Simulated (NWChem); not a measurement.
# A workflow on the pair CH4SSi···SiCl2

Wanted: the energy (singlet CH4Cl2SSi2, MP2/pcseg-1), then a single-point energy (singlet CH4SSi, MP2/pcseg-1), then the energy (singlet SiCl2, MP2/pcseg-1), then a single-point energy (singlet CH4SSi, MP2/pcseg-1), then the energy (singlet SiCl2, MP2/pcseg-1) of CH4Cl2SSi2 and its partners. 

The results are computed with NWChem 7.3.0.

## 1. The molecule

CH4Cl2SSi2: 10 atoms, total charge 0, spin state singlet. The two molecules were placed rigidly side by side, at 1.1 times their contact distance; the pair isn't optimised.

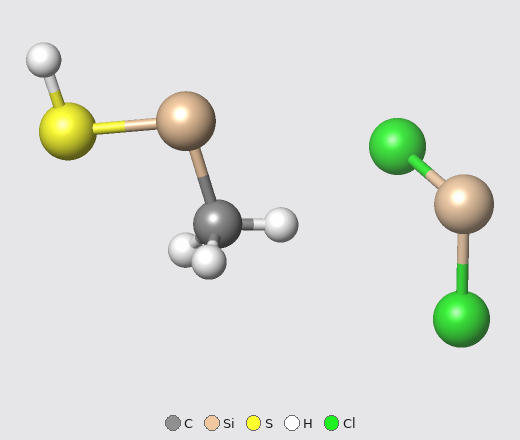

The structure, seen from a chosen angle (carbon grey, silicon light orange, sulfur yellow, hydrogen white, chlorine green).

## 2. The energy at MP2/pcseg-1 (run 1)

nw.nw reads:

```
start nw
memory 2200 mb

geometry units atomic noautosym nocenter noautoz
  C   -1.59045020   1.18982826  -0.47760938
  Si   0.97485302   0.43733932   1.91988615
  S    2.49287001  -2.71755845  -0.07037340
  H   -2.25185434  -0.39451812  -1.62259444
  H   -0.80356824   2.61638251  -1.76470184
  H   -3.20370939   2.07667673   0.46026169
  H    4.38184025  -3.20813135   1.55516901
  Cl -11.31615247   2.62235405   0.71543141
  Si  -9.09321093   2.70200600   3.94992444
  Cl  -8.72579148  -1.12892239   4.72433421
end

basis "ao basis" spherical bse
  * library pcseg-1
end

scf
  thresh 1e-08
  maxiter 80
  noprint "final vectors analysis"
end

mp2
  freeze core 26
  tight
end

task mp2 energy
```

Started as:

```
$ nwchem nw.nw > nw.out
```

Output:

```text
[...]
  functions       =   124
[...]
  wavefunction    = RHF
[...]
         Total SCF energy =  -1934.492218808259
      One-electron energy =  -3611.350185671661
      Two-electron energy =   1207.641257282236
 Nuclear repulsion energy =    469.216709581165
        Time for solution =     25.6s
[...]
          Total MP2 energy         -1935.178434122081
[...]
```

Run time: 33 s. Hardware: 1 thread of Intel Xeon Platinum 8488C (Sapphire Rapids), shared host; peak memory 0.49 GiB.

## 3. CH4SSi: the energy at MP2/pcseg-1 (run 2)

nw.nw reads:

```
start nw
title "CH4SSi energy"
memory 2200 mb
charge 0
geometry units angstroms noautosym nocenter noautoz
 C    -0.841630    0.629630   -0.252740
 Si    0.515870    0.231430    1.015960
 S     1.319170   -1.438070   -0.037240
 H    -1.191630   -0.208770   -0.858640
 H    -0.425230    1.384530   -0.933840
 H    -1.695330    1.098930    0.243560
 H     2.318770   -1.697670    0.822960
end
basis "ao basis" spherical bse
 * library pcseg-1
end
scf
 thresh 1e-08
 maxiter 80
 print low
end
mp2
 freeze core 11
 tight
end
task mp2
```

Started as:

```
$ nwchem nw.nw > nw.out
```

Output:

```text
[...]
  functions       =    70
[...]
  wavefunction    = RHF
[...]
         Total SCF energy =   -726.587948707944
      One-electron energy =  -1267.373883004065
      Two-electron energy =    408.624215458892
 Nuclear repulsion energy =    132.161718837230
        Time for solution =      7.1s
[...]
          Total MP2 energy          -726.938722283412
[...]
```

Run time: 9.3 s. Hardware: 1 thread of Intel Xeon Platinum 8488C (Sapphire Rapids), shared host; peak memory 0.14 GiB.

## 4. SiCl2: the energy at MP2/pcseg-1 (run 3)

test.nw reads:

```
echo
start test
title "Cl2Si"
memory total 2200 mb
geometry units angstroms noautosym nocenter noautoz
  Cl      -5.988250       1.387690       0.378590
  Si      -4.811920       1.429840       2.090210
  Cl      -4.617490      -0.597400       2.500010
end
basis spherical bse
  * library pcseg-1
end
scf
  thresh 1e-08
  maxiter 80
  print low
end
mp2
  freeze core 15
  tight
end
task mp2 energy
```

Started as:

```
$ nwchem test.nw > test.out
```

Output:

```text
[...]
  functions       =    54
[...]
  wavefunction    = RHF
[...]
         Total SCF energy =  -1207.904906769959
      One-electron energy =  -2007.856836279558
      Two-electron energy =    631.090443445843
 Nuclear repulsion energy =    168.861486063756
        Time for solution =      3.9s
[...]
          Total MP2 energy         -1208.238961648314
[...]
```

It took 5.4 s on 1 thread of Intel Xeon Platinum 8488C (Sapphire Rapids), shared host; peak memory 0.11 GiB.

## 5. CH4SSi among ghost functions: a single-point energy at MP2/pcseg-1 (with ghost functions) (run 4)

calc.nw reads:

```
echo
start calc
title "CH4SSi"
memory stack 880 mb heap 220 mb global 1100 mb

geometry noautosym nocenter noautoz
C     -0.841630     0.629630    -0.252740
Si     0.515870     0.231430     1.015960
S      1.319170    -1.438070    -0.037240
H     -1.191630    -0.208770    -0.858640
H     -0.425230     1.384530    -0.933840
H     -1.695330     1.098930     0.243560
H      2.318770    -1.697670     0.822960
bqCl    -5.988250     1.387690     0.378590
bqSi    -4.811920     1.429840     2.090210
bqCl    -4.617490    -0.597400     2.500010
end

basis spherical bse
C library pcseg-1
Si library pcseg-1
S library pcseg-1
H library pcseg-1
bqCl library Cl pcseg-1
bqSi library Si pcseg-1
end

scf
thresh 1e-08
maxiter 80
noprint "final vectors analysis"
end

mp2
freeze core 11
tight
end

task mp2 energy
```

Started as:

```
$ nwchem calc.nw > calc.out
```

Output:

```text
[...]
  functions       =   124
[...]
  wavefunction    = RHF
[...]
         Total SCF energy =   -726.588035195258
      One-electron energy =  -1267.372877865999
      Two-electron energy =    408.623123833512
 Nuclear repulsion energy =    132.161718837230
        Time for solution =     22.0s
[...]
          Total MP2 energy          -726.938995130878
[...]
```

Run time: 29 s. Hardware: 1 thread of Intel Xeon Platinum 8488C (Sapphire Rapids), shared host; peak memory 0.36 GiB.

## 6. SiCl2 among ghost functions: the energy at MP2/pcseg-1 (with ghost functions) (run 5)

cl2si.nw reads:

```
start cl2si
title "Cl2Si"
memory total 2200 mb
charge 0
geometry noautosym nocenter noautoz
  Cl      -5.988250       1.387690       0.378590
  Si      -4.811920       1.429840       2.090210
  Cl      -4.617490      -0.597400       2.500010
  bqC     -0.841630     0.629630    -0.252740
  bqSi     0.515870     0.231430     1.015960
  bqS      1.319170    -1.438070    -0.037240
  bqH     -1.191630    -0.208770    -0.858640
  bqH     -0.425230     1.384530    -0.933840
  bqH     -1.695330     1.098930     0.243560
  bqH      2.318770    -1.697670     0.822960
end
basis spherical bse
  Cl library pcseg-1
  Si library pcseg-1
  bqC library C pcseg-1
  bqSi library Si pcseg-1
  bqS library S pcseg-1
  bqH library H pcseg-1
end
scf
  thresh 1e-08
  maxiter 80
  print low
end
mp2
  freeze core 15
  tight
end
task mp2
```

Started as:

```
$ nwchem cl2si.nw > cl2si.out
```

Output:

```text
[...]
  functions       =   124
[...]
  wavefunction    = RHF
[...]
         Total SCF energy =  -1207.904984605122
      One-electron energy =  -2007.855678914981
      Two-electron energy =    631.089208246104
 Nuclear repulsion energy =    168.861486063756
        Time for solution =     20.3s
[...]
          Total MP2 energy         -1208.239235280269
[...]
```

Wall time 27 s (1 thread of Intel Xeon Platinum 8488C (Sapphire Rapids), shared host); peak memory 0.34 GiB.

## 7. Results

| quantity | value |
| --- | --- |
| run 1, MP2/pcseg-1: total energy | -1935.17843 Eh |
| run 1, MP2/pcseg-1: correlation energy (26 core orbitals frozen) | -686.2 mEh |
| CH4SSi: total energy | -726.93872 Eh |
| CH4SSi: correlation energy (11 core orbitals frozen) | -350.8 mEh |
| SiCl2: total energy | -1208.23896 Eh |
| SiCl2: correlation energy (15 core orbitals frozen) | -334.1 mEh |
| CH4SSi among ghost functions: total energy | -726.93900 Eh |
| CH4SSi among ghost functions: correlation energy (11 core orbitals frozen) | -351.0 mEh |
| SiCl2 among ghost functions: total energy | -1208.23924 Eh |
| SiCl2 among ghost functions: correlation energy (15 core orbitals frozen) | -334.3 mEh |
| interaction energy of the rigid parts CH4SSi and SiCl2 (parts in their own basis; closest atoms 3.64 Å apart) | -0.020 eV |
| interaction energy of the rigid parts CH4SSi and SiCl2 (parts in the whole basis, counterpoise; closest atoms 3.64 Å apart) | -0.006 eV |

**Reading.** The interaction energy of the rigid parts CH4SSi and SiCl2 (parts in their own basis; closest atoms 3.64 Å apart) is −0.02 eV (−2.0 kJ/mol): the parts attract. Without counterpoise this holds the superposition error of the basis. The interaction energy of the rigid parts CH4SSi and SiCl2 (parts in the whole basis, counterpoise; closest atoms 3.64 Å apart) is −0.01 eV (−0.5 kJ/mol). The basis-set superposition error is 1.4 kJ/mol.
